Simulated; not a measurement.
Atomic calculation, with input and output: Sg³⁺

The seaborgium ion Sg³⁺ in the configuration [Rn] 5f14 6d2.75 7d0.25 (6d3/2: 2.75, 7d3/2: 0.25). Computed at this level: Dirac Kohn-Sham, XLYP, spin-unpolarised, spherical densities, point nucleus (the in-house radial solver).

**Input file**
```
Z 106
configuration [Rn] 5f14 6d2.75 7d0.25 7s0 7p0
relativity Dirac
functional xlyp
spin unpolarised
j_filling energy
nucleus point
c 137.035999084
```

Energies in input and log are in hartree, lengths in bohr.

The run was one of a batch that the task file lists, launched with:
```bash
python <driver script> task.json out
```

**The program's output**
```
1s1/2   1   2.0000       -6100.04478756
2s1/2   1   2.0000       -1207.91441717
2p1/2   1   2.0000       -1168.45995255
2p3/2   1   4.0000        -874.50347993
3s1/2   1   2.0000        -318.90221777
3p1/2   1   2.0000        -301.28179463
3p3/2   1   4.0000        -231.07368866
3d3/2   1   4.0000        -205.41553959
3d5/2   1   6.0000        -192.67067548
4s1/2   1   2.0000         -88.69855893
4p1/2   1   2.0000         -80.50822375
4p3/2   1   4.0000         -60.95777011
4d3/2   1   4.0000         -48.69613293
4d5/2   1   6.0000         -45.37870230
4f5/2   1   6.0000         -29.23458680
4f7/2   1   8.0000         -28.28270920
5s1/2   1   2.0000         -22.29795215
5p1/2   1   2.0000         -18.81951768
5p3/2   1   4.0000         -13.48562404
5d3/2   1   4.0000          -8.56262251
5d5/2   1   6.0000          -7.79117660
5f5/2   1   6.0000          -2.19316541
5f7/2   1   8.0000          -2.05695323
6s1/2   1   2.0000          -4.37391132
6p1/2   1   2.0000          -3.25569029
6p3/2   1   4.0000          -2.32016493
6d3/2   1   2.7500          -1.13772047
6d5/2   1   0.0000          -1.06880784
7d3/2   1   0.2500          -0.46753573
7d5/2   1   0.0000          -0.45324640
7s1/2   1   0.0000          -1.12914692
7p1/2   1   0.0000          -0.87732461
7p3/2   1   0.0000          -0.73892767
Etot -40829.770568037915
Ekin 55859.75501766686
Encl -110760.32444284702
Eh 14703.801375455609
Exc -633.0025183133607
err 1.245180134312852e-08
it 15
```

**Orbitals**

| orbital | occupation | energy (eV) | ⟨r⟩ (bohr) | outer maximum (bohr) |
| --- | --- | --- | --- | --- |
| 1s | 2 | −165990.7 | 0.01081 | 0.00602 |
| 2s | 2 | −32869.0 | 0.04450 | 0.0383 |
| 2p1/2 | 2 | −31795.4 | 0.03519 | 0.0259 |
| 2p3/2 | 4 | −23796.5 | 0.04757 | 0.0369 |
| 3s | 2 | −8677.8 | 0.1172 | 0.109 |
| 3p1/2 | 2 | −8198.3 | 0.1092 | 0.100 |
| 3p3/2 | 4 | −6287.8 | 0.1313 | 0.122 |
| 3d3/2 | 4 | −5589.6 | 0.1122 | 0.0925 |
| 3d5/2 | 6 | −5242.8 | 0.1184 | 0.0979 |
| 4s | 2 | −2413.6 | 0.2521 | 0.242 |
| 4p1/2 | 2 | −2190.7 | 0.2487 | 0.238 |
| 4p3/2 | 4 | −1658.7 | 0.2898 | 0.277 |
| 4d3/2 | 4 | −1325.1 | 0.2821 | 0.264 |
| 4d5/2 | 6 | −1234.8 | 0.2934 | 0.274 |
| 4f5/2 | 6 | −795.514 | 0.2738 | 0.226 |
| 4f7/2 | 8 | −769.612 | 0.2791 | 0.231 |
| 5s | 2 | −606.758 | 0.5053 | 0.488 |
| 5p1/2 | 2 | −512.105 | 0.5177 | 0.495 |
| 5p3/2 | 4 | −366.963 | 0.6018 | 0.573 |
| 5d3/2 | 4 | −233.001 | 0.6470 | 0.598 |
| 5d5/2 | 6 | −212.009 | 0.6741 | 0.621 |
| 6s | 2 | −119.020 | 1.080 | 0.998 |
| 6p1/2 | 2 | −88.592 | 1.178 | 1.07 |
| 6p3/2 | 4 | −63.135 | 1.427 | 1.27 |
| 5f5/2 | 6 | −59.679 | 0.8514 | 0.698 |
| 5f7/2 | 8 | −55.973 | 0.8750 | 0.712 |
| 6d3/2 | 2.75 | −30.959 | 1.928 | 1.61 |
| 7s | 0 | −30.726 | 2.559 | 2.33 |
| 6d5/2 | 0 | −29.084 | 2.033 | 1.70 |
| 7p1/2 | 0 | −23.873 | 2.948 | 2.67 |
| 7p3/2 | 0 | −20.107 | 3.435 | 3.17 |
| 7d3/2 | 0.25 | −12.722 | 4.680 | 4.38 |
| 7d5/2 | 0 | −12.333 | 4.829 | 4.54 |

**Slater integrals of the outer shells (hartree)**

| integral | value |
| --- | --- |
| F0(7d3/2,7d3/2) | 0.1917 |
| F2(7d3/2,7d3/2) | 0.1037 |
| F4(7d3/2,7d3/2) | 0.0713 |
| F0(7d3/2,6d3/2) | 0.2410 |
| F2(7d3/2,6d3/2) | 0.0671 |
| F4(7d3/2,6d3/2) | 0.0324 |
| G0(7d3/2,6d3/2) | 0.0161 |
| G2(7d3/2,6d3/2) | 0.0219 |
| G4(7d3/2,6d3/2) | 0.0184 |
| F0(7d3/2,5f7/2) | 0.2594 |
| F2(7d3/2,5f7/2) | 0.0350 |
| F4(7d3/2,5f7/2) | 0.0155 |
| G1(7d3/2,5f7/2) | 0.0115 |
| G3(7d3/2,5f7/2) | 0.0104 |

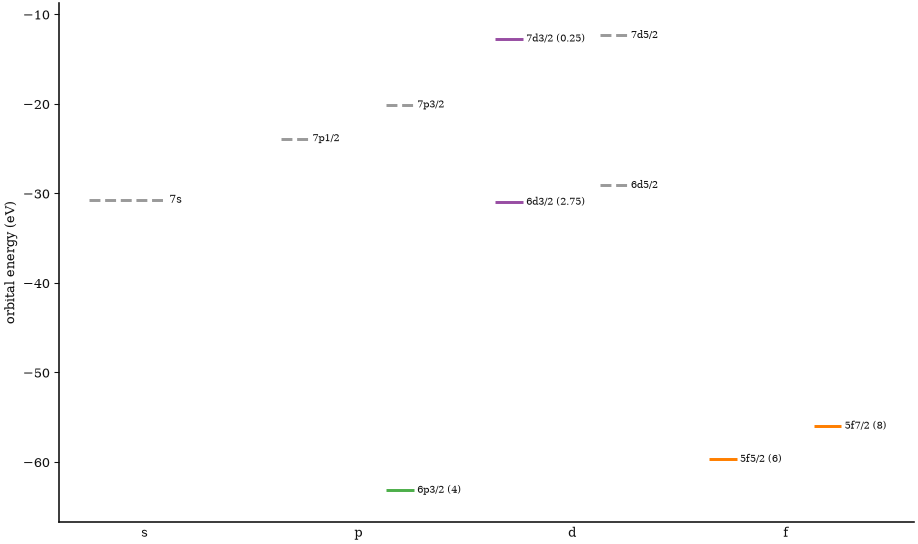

The outer levels are drawn by angular momentum (occupations in brackets, the lower j at the left of each column, empty levels dashed). The highest occupied level is 7d3/2 at −12.7 eV. The highest 4 occupied levels, from the top down, are 7d3/2 (−12.7 eV), 6d3/2 (−31.0 eV), 5f7/2 (−56.0 eV), 5f5/2 (−59.7 eV). The lowest empty level drawn is 7s at −30.7 eV, below the highest occupied one, so this filling isn't the aufbau one. Spin-orbit splittings: 7d 0.389 eV, 7p 3.77 eV, 6d 1.88 eV, 5f 3.71 eV. The order isn't aufbau: the empty 7s, 6d5/2 and 7p1/2 levels lie under the highest occupied one.

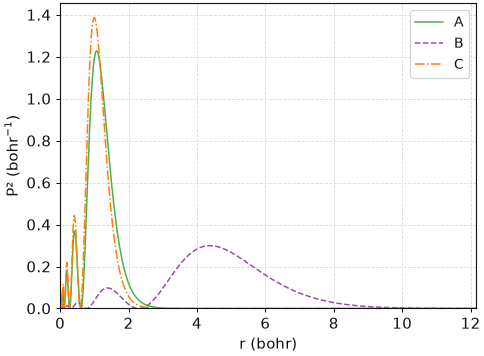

The radial probability densities P² (large components) of 6s, 6p1/2 and 7d3/2. A is 6p1/2; B is 7d3/2; C is 6s. 6s: outer maximum at 0.998 bohr, ⟨r⟩ = 1.08 bohr, 5 nodes, eigenvalue −119.0 eV; 6p1/2: outer maximum at 1.07 bohr, ⟨r⟩ = 1.18 bohr, 4 nodes, eigenvalue −88.6 eV; 7d3/2: outer maximum at 4.38 bohr, ⟨r⟩ = 4.68 bohr, 4 nodes, eigenvalue −12.7 eV. The innermost lobes are too small to be seen at this scale.

**Key numbers**

```
                       quantity                      value
                        outcome                  converged
                   total energy        −40829.7706 hartree
                 kinetic energy         55859.7550 hartree
        electron–nucleus energy       −110760.3244 hartree
                 Hartree energy         14703.8014 hartree
    exchange–correlation energy        −633.002518 hartree
radius at density 0.001 e/bohr³                  3.74 bohr
                 SCF iterations                         15
                       hardware  1 CPU thread, shared host
```

Timing: the run behind this took 0.35 s of wall time on one thread (processor not recorded).
